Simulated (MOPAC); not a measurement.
# A workflow on C2H5BrOSi (SMILES O=C([SiH3])CBr)

We compute a geometry optimisation (singlet C2H5BrOSi, PM7), then vibrational wavenumbers (singlet C2H5BrOSi, PM7), then energy and one-electron properties (singlet C2H5BrOSi, PM7), then a single-point energy (doublet C2H5BrOSi+, PM7), then a structure relaxation (doublet C2H5BrOSi+, PM7) of C2H5BrOSi. 

Program for the calculation: MOPAC 23.2.5.

5 further runs of the same task are left out: 2 that didn't finish, 3 set aside as unsound or not needed.

## Step 1: The molecule

C2H5BrOSi has 10 atoms, charge 0, and is taken as a singlet. SMILES: `O=C([SiH3])CBr`. All atoms were displaced at random from a relaxed shape. The run starts from this shape.

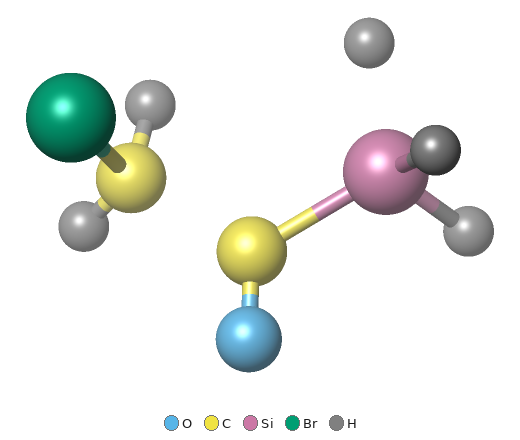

The structure, seen from a chosen angle (oxygen blue, carbon yellow, silicon pink, bromine teal, hydrogen grey).

## Step 2: A geometry optimisation at PM7 (COSMO dmso) (run 1)

c2h5brosi.mop reads:

```
PM7 EPS=46.8 EF CYCLES=300 PRECISE SINGLET GNORM=0.01 THREADS=1 AUX(PRECISION=6)
optimise of C2H5BrOSi

O     0.000000  0    0.000000  0    0.000000  0   0   0   0
C     1.089821  1    0.000000  0    0.000000  0   1   0   0
Si    1.849173  1  119.566130  1    0.000000  0   2   1   0
C     1.721592  1  121.597850  1 -169.963040  1   2   1   3
Br    1.935804  1  107.083200  1   84.783380  1   4   2   1
H     1.490854  1  119.160700  1  -63.725800  1   3   2   1
H     1.501401  1  111.265350  1 -124.148310  1   3   6   2
H     1.724468  1  107.506390  1 -111.681920  1   3   6   7
H     1.074025  1  111.019490  1 -161.169360  1   4   2   1
H     0.939504  1  108.980710  1 -118.630320  1   4   9   2
```

The run is started by

```console
$ mopac c2h5brosi.mop
```

c2h5brosi.out:

```text
MOPAC v23.2.5
PM7 CALCULATION RESULTS

 *  PM7        - The PM7 Hamiltonian to be used
 *  SINGLET    - SPIN STATE DEFINED AS A SINGLET
 *  EPS=46.8   - USE COSMO IMPLICIT SOLVATION MODEL
 *  PRECISE    - TIGHTER CRITERIA TO BE USED
 *  EF         - USE EF ROUTINE FOR MINIMUM SEARCH
 *  THREADS=1  - MULTI-THREADING NOT USED
 *  CYCLES=    - DO A MAXIMUM OF 300 STEPS
 *  GNORM      - EXIT WHEN GRADIENT NORM DROPS BELOW 0.010
 *  AUX        - OUTPUT AUXILIARY INFORMATION
PM7 EPS=46.8 EF CYCLES=300 PRECISE SINGLET GNORM=0.01 THREADS=1 AUX(PRECISION=6)
 optimise of C2H5BrOSi

  ATOM    CHEMICAL      BOND LENGTH      BOND ANGLE     TWIST ANGLE
 NUMBER    SYMBOL       (ANGSTROMS)      (DEGREES)       (DEGREES)
   (I)                     NA:I           NB:NA:I       NC:NB:NA:I       NA    NB    NC
     1       O          0.00000000       0.0000000       0.0000000        0     0     0
     2       C          1.08982100  *    0.0000000       0.0000000        1     0     0
     3      Si          1.84917300  *  119.5661300  *    0.0000000        2     1     0
     4       C          1.72159200  *  121.5978500  * -169.9630400  *     2     1     3
     5      Br          1.93580400  *  107.0832000  *   84.7833800  *     4     2     1
     6       H          1.49085400  *  119.1607000  *  -63.7258000  *     3     2     1
     7       H          1.50140100  *  111.2653500  * -124.1483100  *     3     6     2
     8       H          1.72446800  *  107.5063900  * -111.6819200  *     3     6     7
     9       H          1.07402500  *  111.0194900  * -161.1693600  *     4     2     1
    10       H          0.93950400  *  108.9807100  * -118.6303200  *     4     9     2

          CARTESIAN COORDINATES

    NO.       ATOM           X           Y           Z

     1         O          0.0000      0.0000      0.0000
     2         C          1.0898      0.0000      0.0000
     3        Si          2.0023      1.6084      0.0000
     4         C          1.9919     -1.4439     -0.2556
     5        Br          2.1465     -1.6865     -2.1699
     6         H          1.8594      2.5246     -1.1674
     7         H          1.6371      2.2990      1.2821
     8         H          3.6845      1.2908      0.2074
     9         H          3.0019     -1.3338      0.0925
    10         H          1.5752     -2.1330      0.2285

           Empirical Formula: C2 H5 O Si Br  =    10 atoms

      MOLECULAR POINT GROUP   :   C1

 SINGLET STATE CALCULATION

      RHF CALCULATION, NO. OF DOUBLY OCCUPIED LEVELS = 15

          Geometry optimization using EF

          DIAGONAL MATRIX USED AS START HESSIAN

 CYCLE:     1 TIME:   0.016 TIME LEFT:  2.00D  GRAD.:   314.327 HEAT:  8.580809
 CYCLE:     2 TIME:   0.016 TIME LEFT:  2.00D  GRAD.:   163.308 HEAT: -13.13007
 CYCLE:     3 TIME:   0.016 TIME LEFT:  2.00D  GRAD.:    90.431 HEAT: -28.96554
 CYCLE:     4 TIME:   0.008 TIME LEFT:  2.00D  GRAD.:    53.877 HEAT: -35.93983
 CYCLE:     5 TIME:   0.016 TIME LEFT:  2.00D  GRAD.:    16.355 HEAT: -37.33318
 CYCLE:     6 TIME:   0.008 TIME LEFT:  2.00D  GRAD.:    10.487 HEAT: -37.82719
 CYCLE:     7 TIME:   0.016 TIME LEFT:  2.00D  GRAD.:     9.845 HEAT: -38.14889
 CYCLE:     8 TIME:   0.008 TIME LEFT:  2.00D  GRAD.:     8.512 HEAT: -38.31392
 CYCLE:     9 TIME:   0.016 TIME LEFT:  2.00D  GRAD.:     7.255 HEAT: -38.52537
 CYCLE:    10 TIME:   0.008 TIME LEFT:  2.00D  GRAD.:     4.591 HEAT: -38.58888
 CYCLE:    11 TIME:   0.016 TIME LEFT:  2.00D  GRAD.:     6.814 HEAT: -38.72805
 CYCLE:    12 TIME:   0.008 TIME LEFT:  2.00D  GRAD.:     5.544 HEAT: -38.78288
 CYCLE:    13 TIME:   0.016 TIME LEFT:  2.00D  GRAD.:     9.712 HEAT: -38.98544
 CYCLE:    14 TIME:   0.008 TIME LEFT:  2.00D  GRAD.:     6.590 HEAT: -39.06995
 CYCLE:    15 TIME:   0.016 TIME LEFT:  2.00D  GRAD.:     6.155 HEAT: -39.23508
 CYCLE:    16 TIME:   0.008 TIME LEFT:  2.00D  GRAD.:     6.716 HEAT: -39.34485
 CYCLE:    17 TIME:   0.016 TIME LEFT:  2.00D  GRAD.:     6.687 HEAT: -39.34675
 CYCLE:    18 TIME:   0.016 TIME LEFT:  2.00D  GRAD.:     3.652 HEAT: -39.51610
 CYCLE:    19 TIME:   0.008 TIME LEFT:  2.00D  GRAD.:     2.578 HEAT: -39.55449
 CYCLE:    20 TIME:   0.016 TIME LEFT:  2.00D  GRAD.:     2.338 HEAT: -39.57155
 CYCLE:    21 TIME:   0.023 TIME LEFT:  2.00D  GRAD.:     2.034 HEAT: -39.58006
 CYCLE:    22 TIME:   0.008 TIME LEFT:  2.00D  GRAD.:     1.982 HEAT: -39.60524
 CYCLE:    23 TIME:   0.016 TIME LEFT:  2.00D  GRAD.:     2.082 HEAT: -39.59945
 CYCLE:    24 TIME:   0.016 TIME LEFT:  2.00D  GRAD.:     3.611 HEAT: -39.64653
 CYCLE:    25 TIME:   0.008 TIME LEFT:  2.00D  GRAD.:     5.259 HEAT: -39.69451
 CYCLE:    26 TIME:   0.016 TIME LEFT:  2.00D  GRAD.:     9.665 HEAT: -39.86765
 CYCLE:    27 TIME:   0.008 TIME LEFT:  2.00D  GRAD.:     6.445 HEAT: -39.93363
 CYCLE:    28 TIME:   0.016 TIME LEFT:  2.00D  GRAD.:     3.234 HEAT: -40.06828
 CYCLE:    29 TIME:   0.008 TIME LEFT:  2.00D  GRAD.:     2.641 HEAT: -40.13784
 CYCLE:    30 TIME:   0.031 TIME LEFT:  2.00D  GRAD.:     2.392 HEAT: -40.16539
 CYCLE:    31 TIME:   0.016 TIME LEFT:  2.00D  GRAD.:     1.826 HEAT: -40.18900
 CYCLE:    32 TIME:   0.047 TIME LEFT:  2.00D  GRAD.:     1.048 HEAT: -40.19333
 CYCLE:    33 TIME:   0.047 TIME LEFT:  2.00D  GRAD.:     0.557 HEAT: -40.19623
 CYCLE:    34 TIME:   0.055 TIME LEFT:  2.00D  GRAD.:     0.362 HEAT: -40.20199
 CYCLE:    35 TIME:   0.055 TIME LEFT:  2.00D  GRAD.:     0.248 HEAT: -40.20378
 CYCLE:    36 TIME:   0.070 TIME LEFT:  2.00D  GRAD.:     0.173 HEAT: -40.20415
 CYCLE:    37 TIME:   0.094 TIME LEFT:  2.00D  GRAD.:     0.126 HEAT: -40.20606

     TRUST RADIUS NOW LESS THAN  0.00010 OPTIMIZATION TERMINATING
      THE GEOMETRY MAY NOT BE COMPLETELY OPTIMIZED
      (TO CONTINUE, ADD 'LET DDMIN=0.0' TO THE KEYWORD LINE)

 -------------------------------------------------------------------------------
 PM7 EPS=46.8 EF CYCLES=300 PRECISE SINGLET GNORM=0.01 THREADS=1 AUX(PRECISION=6)
 optimise of C2H5BrOSi

     GEOMETRY OPTIMISED USING EIGENVECTOR FOLLOWING (EF).
     SCF FIELD WAS ACHIEVED

                              PM7 CALCULATION

          FINAL HEAT OF FORMATION =        -40.20606 KCAL/MOL =    -168.22216 KJ/MOL
          VAN DER WAALS AREA      =        141.03 SQUARE ANGSTROMS

          DIELECTRIC ENERGY       =         -0.29327 EV
          COSMO AREA              =        141.03 SQUARE ANGSTROMS
          COSMO VOLUME            =        137.55 CUBIC ANGSTROMS

          GRADIENT NORM           =          0.12553          =       0.03970 PER ATOM
          IONIZATION POTENTIAL    =         10.240002 EV
          HOMO LUMO ENERGIES (EV) =        -10.240 -0.181
          NO. OF FILLED LEVELS    =         15
          MOLECULAR WEIGHT        =        153.0504         POINT GROUP:  C1

          MOLECULAR DIMENSIONS (Angstroms)

            Atom       Atom       Distance
            H    10    H     7     4.88398
           Br     5    O     1     3.70538
            H     6    H     9     2.85734

          SCF CALCULATIONS        =         80

          WALL-CLOCK TIME         =      0.906 SECONDS
          COMPUTATION TIME        =      0.859 SECONDS

  ATOM    CHEMICAL      BOND LENGTH      BOND ANGLE     TWIST ANGLE
 NUMBER    SYMBOL       (ANGSTROMS)      (DEGREES)       (DEGREES)
   (I)                     NA:I           NB:NA:I       NC:NB:NA:I       NA    NB    NC
     1       O          0.00000000       0.0000000       0.0000000        0     0     0
     2       C          1.21448717  *    0.0000000       0.0000000        1     0     0
     3      Si          1.87821614  *  120.5777641  *    0.0000000        2     1     0
     4       C          1.51264525  *  116.3906538  *  178.5671923  *     2     1     3
     5      Br          1.94639160  *  113.3651817  *  156.8495574  *     4     2     1
     6       H          1.45330479  *  108.4247086  * -107.0682946  *     3     2     1
     7       H          1.45343374  *  110.2192357  * -118.7521399  *     3     6     2
     8       H          1.45371598  *  111.1885493  * -121.9492924  *     3     6     7
     9       H          1.11304919  *  110.6823380  *  -81.8980481  *     4     2     1
    10       H          1.11005532  *  105.8423643  * -121.1434009  *     4     9     2

                             CARTESIAN COORDINATES

   1    O        0.000000000     0.000000000     0.000000000
   2    C        1.214487173     0.000000000     0.000000000
   3   Si        2.169949494     1.617030490     0.000000000
   4    C        1.886841443    -1.354580169     0.033881335
   5   Br        3.701635472    -1.333379493    -0.669335159
   6    H        2.752032139     1.806613141    -1.318079290
   7    H        1.248891897     2.699807488     0.302847355
   8    H        3.199509519     1.546743297     1.023892574
   9    H        1.930112866    -1.746049389     1.074918287
  10    H        1.318795256    -2.108615493    -0.550051079

           Empirical Formula: C2 H5 O Si Br  =    10 atoms

      MOLECULAR POINT GROUP   :   C1

                  EIGENVALUES
 -31.72293 -27.33756 -24.16431 -21.23022 -17.71172 -16.04097 -15.82816 -14.98901
 -13.74168 -12.96747 -12.89094 -12.76500 -10.90108 -10.57689 -10.24000  -0.18094
   0.33858   0.73739   2.17134   2.39121   3.17687   4.46667   4.84476   5.55369
   7.56935  20.27611  20.45818  21.11650  21.17359  21.25306 256.49560 256.52544
 256.53604 257.20107 257.21471

              NET ATOMIC CHARGES AND DIPOLE CONTRIBUTIONS

  ATOM NO.   TYPE          CHARGE      No. of ELECS.   s-Pop       p-Pop       d-Pop
    1          O          -0.509740        6.5097     1.87381     4.63593
    2          C           0.349624        3.6504     1.19512     2.45525
    3         Si           0.039037        3.9610     0.91485     2.91760     0.12851
    4          C          -0.373028        4.3730     1.11589     3.25714
    5         Br          -0.091026        7.0910     1.95587     5.13105     0.00411
    6          H           0.051482        0.9485     0.94852
    7          H           0.051420        0.9486     0.94858
    8          H           0.051178        0.9488     0.94882
    9          H           0.219268        0.7807     0.78073
   10          H           0.211787        0.7882     0.78821
 DIPOLE           X         Y         Z       TOTAL
 POINT-CHG.     2.597     0.823     0.805     2.841
 HYBRID        -0.792    -0.907     0.013     1.204
 SUM            1.805    -0.084     0.818     1.984

          ATOMIC ORBITAL ELECTRON POPULATIONS

     Atom    s        px        py        pz      x^2-y^2     xz        z^2       yz        xy
    1  O   1.87381   1.29903   1.91792   1.41899
    2  C   1.19512   0.86124   0.97828   0.61574
    3 Si   0.91485   0.99184   0.86159   1.06416   0.02200   0.02999   0.02742   0.00897   0.04013
    4  C   1.11589   0.93933   1.12604   1.19177
    5 Br   1.95587   1.25958   1.98552   1.88594   0.00140   0.00117   0.00056   0.00015   0.00084
    6  H   0.94852
    7  H   0.94858
    8  H   0.94882
    9  H   0.78073
   10  H   0.78821

 *                    *
 * JOB ENDED NORMALLY *
 *                    *

 TOTAL JOB TIME:             0.91 SECONDS

 == MOPAC DONE ==
```

It took 0.95 s on 1 thread of Arm Neoverse N1, shared host.

The path in brief:

```csv
step,energy from the first frame kept (eV)
0,0.0000
2,-1.6282
4,-1.9910
6,-2.0264
8,-2.0427
10,-2.0515
12,-2.0627
14,-2.0735
16,-2.0783
18,-2.0873
20,-2.0885
22,-2.0893
24,-2.0934
26,-2.1038
28,-2.1126
30,-2.1149
32,-2.1152
34,-2.1155
36,-2.1156
```

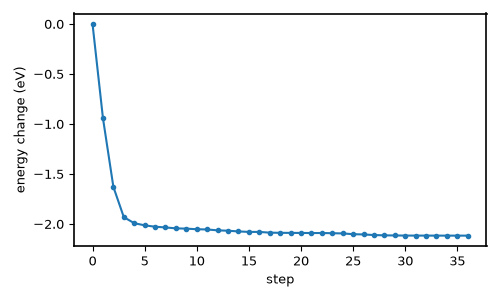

Energy along the run.

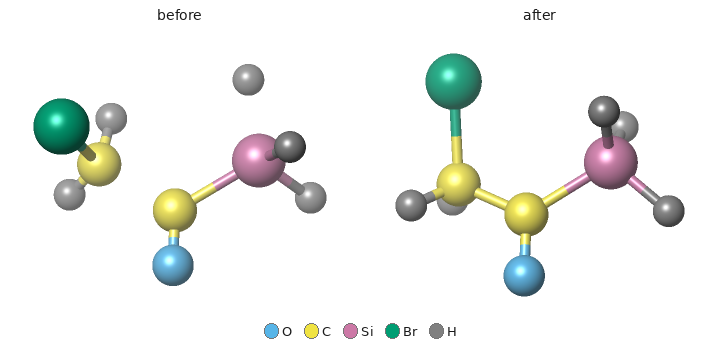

Before and after, at one scale.

After the run. Bond lengths: O1–C2 1.214 Å, C2–Si3 1.878 Å, C2–C4 1.513 Å, C4–Br5 1.946 Å, Si3–H6 1.453 Å, Si3–H7 1.453 Å, Si3–H8 1.454 Å, C4–H9 1.113 Å, C4–H10 1.110 Å. Some angles: O1–C2–Si3 120.6°, O1–C2–C4 116.4°, Si3–C2–C4 123.0°, C2–C4–Br5 113.4°, C2–Si3–H6 108.4°, C2–Si3–H7 108.6°, C2–Si3–H8 108.6°, C2–C4–H9 110.7°, C2–C4–H10 111.7°, Br5–C4–H9 107.8°.

## Step 3: Vibrational wavenumbers at PM7 (COSMO dmso) (run 2)

calc.mop reads:

```
PM7 FORCE PRECISE EPS=46.8 SINGLET THERMO(300,900,200) AUX(PRECISION=6) T=10M THREADS=1
PM7 frequencies
O=C([SiH3])CBr
O      0.000000 1     0.000000 1     0.000000 1
C      1.214487 1     0.000000 1     0.000000 1
Si     2.169949 1     1.617030 1     0.000000 1
C      1.886841 1    -1.354580 1     0.033881 1
Br     3.701635 1    -1.333379 1    -0.669335 1
H      2.752032 1     1.806613 1    -1.318079 1
H      1.248892 1     2.699807 1     0.302847 1
H      3.199510 1     1.546743 1     1.023893 1
H      1.930113 1    -1.746049 1     1.074918 1
H      1.318795 1    -2.108615 1    -0.550051 1
```

The run is started by

```console
$ mopac calc.mop
```

calc.out, shortened:

```text
MOPAC v23.2.5
PM7 CALCULATION RESULTS
[...]
           Empirical Formula: C2 H5 O Si Br  =    10 atoms
      MOLECULAR POINT GROUP   :   C1
[...]
 DIPOLE           X         Y         Z       TOTAL
 POINT-CHG.     2.597     0.823     0.805     2.841
 HYBRID        -0.792    -0.907     0.013     1.204
 SUM            1.805    -0.084     0.818     1.984
          GRADIENT NORM =   0.73767
[...]
          ZERO POINT ENERGY      37.217 KCAL/MOL
[...]
 FREQUENCY            86.35         C  4 -- Br 5         +24.2% (581.3%)      0.0%
[...]
 FREQUENCY           121.19         Si 3 -- H  8         +28.2% (300.8%)      6.4%
[...]
 FREQUENCY          2302.83         Si 3 -- H  8         +50.8% ( 72.0%)     98.7%
[...]
 FREQUENCY          2309.09         Si 3 -- H  7         +37.9% ( 60.8%)     98.5%
[...]
 FREQUENCY          2602.96         C  4 -- H  9         +66.2% ( 84.1%)     99.0%
[...]
 FREQUENCY          2719.47         C  4 -- H 10         +68.5% ( 81.0%)     98.6%
[...]
 * JOB ENDED NORMALLY *
[...]
```

Wall time 2.1 s (1 thread of Arm Neoverse N1, shared host).

(Part 1 of 3 ends here.)
